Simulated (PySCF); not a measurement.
## C$_{6}$H$_{11}$B: NMR shielding calculation

The run: NMR shielding calculation of C$_{6}$H$_{11}$B, SMILES C=CBC1CCC1. Method and program: GIAO BHandHLYP/pcSseg-1 NMR shielding, non-relativistic, IEF-PCM dichloromethane (PySCF 2.14.0).

The geometry comes from this level: GFN2-xTB. It belongs to a series of runs on one base structure; here: solvent dichloromethane; BHandHLYP/pcSseg-1; guess sap. Figures and captions count atoms from 1; the log counts them from 0 in places.

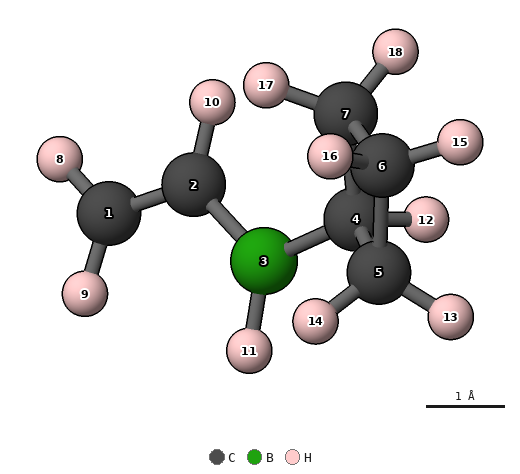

**Figure 1.** The structure as given in the input (ball-and-stick view, seen at a tilt; atoms are numbered from 1 in the order of the input). Bond lengths as drawn: B–C 1.55 to 1.57 Å, B–H 1.17 Å, C–C 1.33 to 1.55 Å and C–H 1.08 to 1.10 Å.

**Input file**
```
{"job": {"kind": "nmr", "xc": "BHandHLYP", "basis": "pcSseg-1", "solvent": "dichloromethane", "pop": false, "scf": {"guess": "sap"}}, "charge": 0, "multiplicity": 1}
C      3.339126     0.135256     0.155133
C      2.094921    -0.342708     0.125265
B      0.960481     0.261860    -0.737530
C     -0.514258    -0.264415    -0.601602
C     -1.689055     0.742225    -0.674879
C     -2.294412     0.118898     0.590029
C     -1.046511    -0.757295     0.765744
H      4.116965    -0.285863     0.775492
H      3.626737     0.985375    -0.443550
H      1.882169    -1.196228     0.761539
H      1.204130     1.114779    -1.504985
H     -0.653980    -1.045568    -1.357500
H     -2.308140     0.680734    -1.568215
H     -1.375749     1.776091    -0.540921
H     -3.200522    -0.453054     0.396676
H     -2.491046     0.817086     1.402011
H     -0.423275    -0.454078     1.605253
H     -1.236341    -1.826778     0.840384
```

The first line tells a small driver script what to run in PySCF; the rest is the geometry in Å.

Command:
```bash
OMP_NUM_THREADS=1 python <driver script> task.json out
```

**Log**
```
final grid: 137552 points
cycle   1  E = -251.5018000402  dE =  4.979e+00  |g| = 4.572e+00  |ddm| = 2.025e+01
cycle   2  E = -225.3681024784  dE =  2.613e+01  |g| = 9.892e+00  |ddm| = 2.118e+01
cycle   3  E = -258.9889175174  dE = -3.362e+01  |g| = 1.792e+00  |ddm| = 6.971e+00
cycle   4  E = -259.6314400819  dE = -6.425e-01  |g| = 8.823e-01  |ddm| = 1.692e+00
cycle   5  E = -259.8249062631  dE = -1.935e-01  |g| = 2.863e-01  |ddm| = 6.293e-01
cycle   6  E = -259.8463348054  dE = -2.143e-02  |g| = 1.063e-01  |ddm| = 2.967e-01
cycle   7  E = -259.8489162132  dE = -2.581e-03  |g| = 2.282e-02  |ddm| = 8.384e-02
cycle   8  E = -259.8490781809  dE = -1.620e-04  |g| = 9.734e-03  |ddm| = 2.725e-02
cycle   9  E = -259.8491038132  dE = -2.563e-05  |g| = 1.938e-03  |ddm| = 9.455e-03
cycle  10  E = -259.8491054403  dE = -1.627e-06  |g| = 7.155e-04  |ddm| = 3.117e-03
cycle  11  E = -259.8491056313  dE = -1.909e-07  |g| = 2.401e-04  |ddm| = 1.095e-03
cycle  12  E = -259.8491056502  dE = -1.889e-08  |g| = 4.612e-05  |ddm| = 3.286e-04
cycle  13  E = -259.8491056510  dE = -8.439e-10  |g| = 6.681e-06  |ddm| = 9.207e-05
converged SCF energy = -259.8491056510

GIAO shielding tensors (ppm)
atom      isotropic    diamagn.    paramagn.     s11        s22        s33       span
  0 C       26.013     252.167    -226.154   -104.489     23.349    159.179    263.668
  1 C       36.424     259.061    -222.637    -95.320     23.780    180.812    276.132
  2 B       27.316     190.067    -162.750    -38.367     11.747    108.569    146.936
  3 C      153.662     250.522     -96.860    144.825    150.100    166.060     21.235
  4 C      162.287     249.623     -87.336    140.692    163.631    182.538     41.846
  5 C      168.212     251.572     -83.360    156.396    165.698    182.542     26.145
  6 C      162.303     248.167     -85.864    144.275    160.647    181.988     37.713
  7 H       24.844      28.073      -3.228     21.566     24.618     28.349      6.783
  8 H       25.106      30.048      -4.941     21.261     25.078     28.980      7.720
  9 H       24.866      33.652      -8.786     19.613     24.505     30.480     10.867
 10 H       25.327      32.171      -6.845     19.562     27.392     29.026      9.463
 11 H       29.505      32.063      -2.559     26.588     28.550     33.376      6.788
 12 H       29.531      30.501      -0.970     26.286     26.949     35.357      9.071
 13 H       29.745      31.762      -2.016     26.652     28.038     34.546      7.893
 14 H       29.729      29.990      -0.261     26.532     27.574     35.082      8.549
 15 H       30.050      30.327      -0.277     26.766     27.136     36.249      9.482
 16 H       29.730      32.880      -3.151     26.176     28.830     34.182      8.006
 17 H       29.517      31.410      -1.893     25.996     27.411     35.142      9.146
```

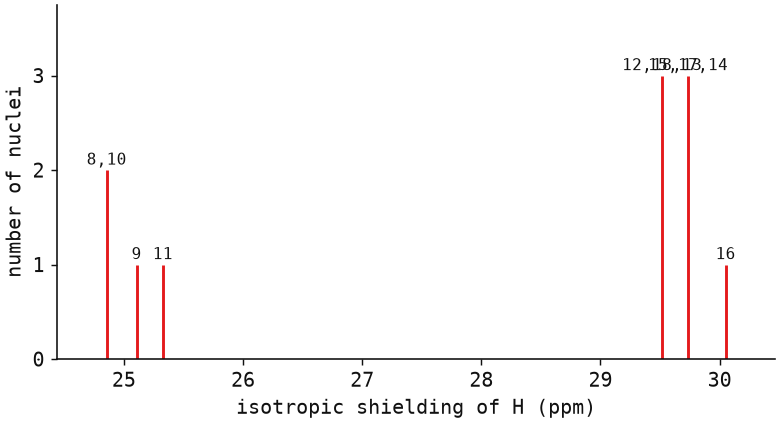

**Figure 2.** Isotropic shieldings of the hydrogen nuclei in this fixed geometry, labelled by atom number; shielding grows to the right, so chemical shift grows to the left. The least shielded is H8 (24.8 ppm), the most shielded H16 (30.1 ppm).

**Results in brief**

| quantity | value |
| --- | --- |
| outcome | converged |
| total energy | −259.849106 hartree |
| HOMO | −9.00 eV |
| LUMO | −0.52 eV |
| dipole moment | 0.82 D |
| isotropic shielding, C | 26.0 to 168.2 ppm |
| isotropic shielding, B | 27.3 ppm |
| isotropic shielding, H | 24.8 to 30.1 ppm |
| hardware | 1 CPU thread, shared host |
| wall time | 26 s |
| peak memory | 0.96 GiB |

**Remarks**

Settings chosen away from the usual ones: solvent dichloromethane; BHandHLYP/pcSseg-1; guess sap.

Hardware: one thread of Arm Neoverse V1. The machine was shared with other jobs.
